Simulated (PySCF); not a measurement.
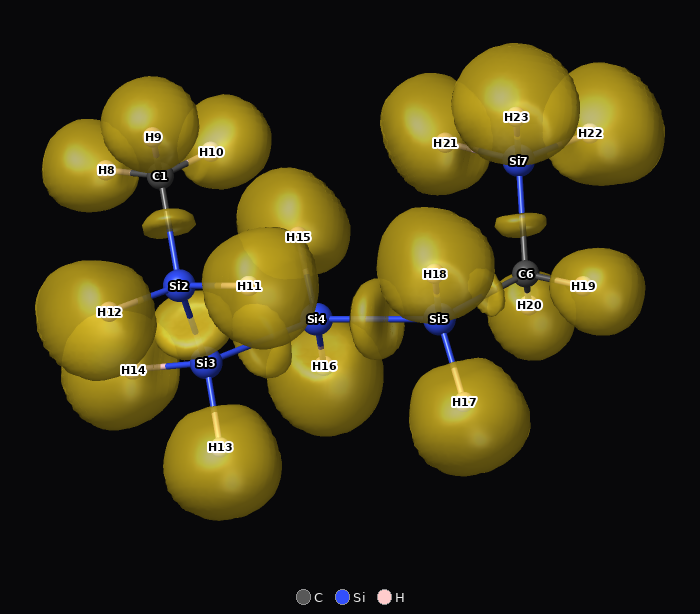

Figure 1: C$_{2}$H$_{16}$Si$_{5}$ (SMILES C[SiH2][SiH2][SiH2][SiH2]C[SiH3]). Isosurface of the ELF at 0.9 (yellow), seen at an oblique angle. Core shells and regions of very low density are left out.

Geometry: GFN2-xTB.

Method: PBE0/pcSseg-1, SCF density, gas phase, non-relativistic (PySCF).

The calculation's input:

```
{"job": {"kind": "nmr", "xc": "PBE0", "basis": "pcSseg-1"}, "charge": 0, "multiplicity": 1}
C     -3.386061     0.882259     0.492816
Si    -2.993192    -0.942947     0.849368
Si    -1.774608    -1.847293    -0.901396
Si     0.230402    -0.762236    -1.354353
Si     1.751947    -0.745282     0.390569
C      3.306590     0.291732     0.018948
Si     3.031646     2.164978    -0.102451
H     -4.036265     0.984536    -0.371660
H     -3.883149     1.356120     1.334047
H     -2.479819     1.446722     0.289948
H     -2.228210    -0.985511     2.106021
H     -4.270859    -1.607160     1.146771
H     -1.491563    -3.260841    -0.597966
H     -2.612244    -1.940104    -2.110175
H     -0.086005     0.621107    -1.757806
H      0.867535    -1.305740    -2.567301
H      2.205220    -2.107915     0.723485
H      1.151965    -0.221036     1.628090
H      4.053996     0.100631     0.790382
H      3.745670    -0.059263    -0.916127
H      2.114211     2.460707    -1.205270
H      4.311014     2.839302    -0.346524
H      2.467028     2.664215     1.153588
```

Command:

```sh
OMP_NUM_THREADS=1 python probes_run.py task.json out
```

Describe the localisation domains.

At this value the surface marks out three regions between bonded C–Si atoms (shared pairs), three regions between bonded Si–Si atoms (shared pairs) and 16 regions around hydrogen nuclei.

Values along some short contacts:
C–Si (1.90 Å): the ELF peaks at about 0.95 between the atoms (a covalent bond). Si–Si (2.32 Å): the ELF peaks at about 1 between the atoms, as expected for localised, covalent bonding.

Time and hardware: the PBE0/pcSseg-1 NMR shielding run behind this (23 atoms in its input) took 67 s of wall time on one thread of Arm Neoverse V2, with a peak memory of 1.1 GiB. The host was shared with other jobs, which can slow a run.
